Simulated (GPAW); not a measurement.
# Electron transmission: Mn chain with a Zn atom on top of one atom

The transmission of a Mn chain with a Zn atom on top of one atom, at zero bias (PBE in GPAW, DZP basis). The grey steps count the channels that the perfect lead has open at each energy, the most that could pass. The atoms stand where they were built, without relaxation.

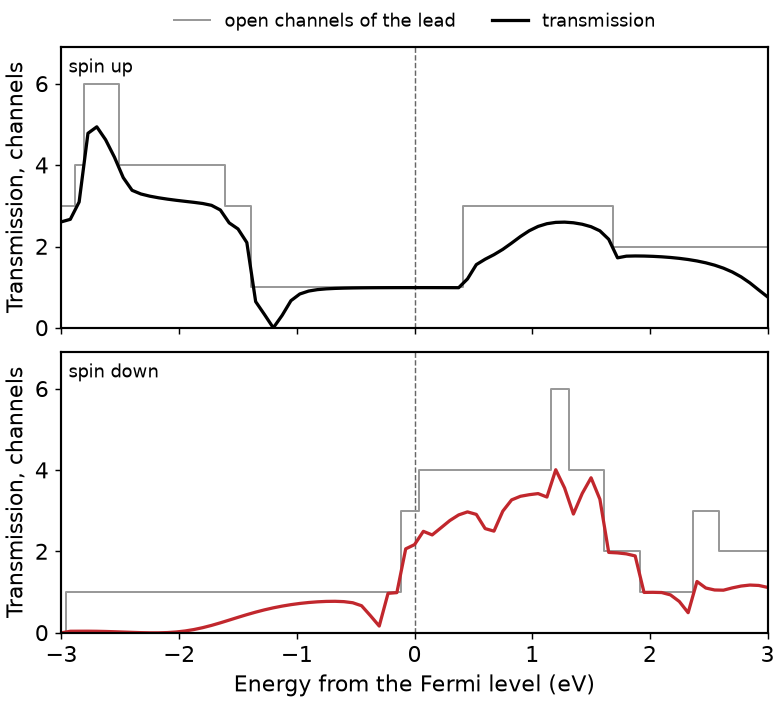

At the Fermi level 0.990 of one spin-up and 2.17 of three spin-down channels get through, together 1.58 G₀ (G₀ = 2e²/h, both spins of one channel). From −0.8 to 0.4 eV for spin up over 95 % of what the lead offers passes. The leads are straight, evenly spaced chains, which a free chain of such atoms needn't be.

Unless a measurement is named, the values are calculated.

Cost of the run (GPAW, transmission, PBE, LCAO, spin-polarised, Mn13Zn, 14 atoms, k-mesh 1×1×3, basis dzp, transverse mesh 1×1): 5.9 min of wall time on 1 thread of Arm Neoverse V2, shared host.
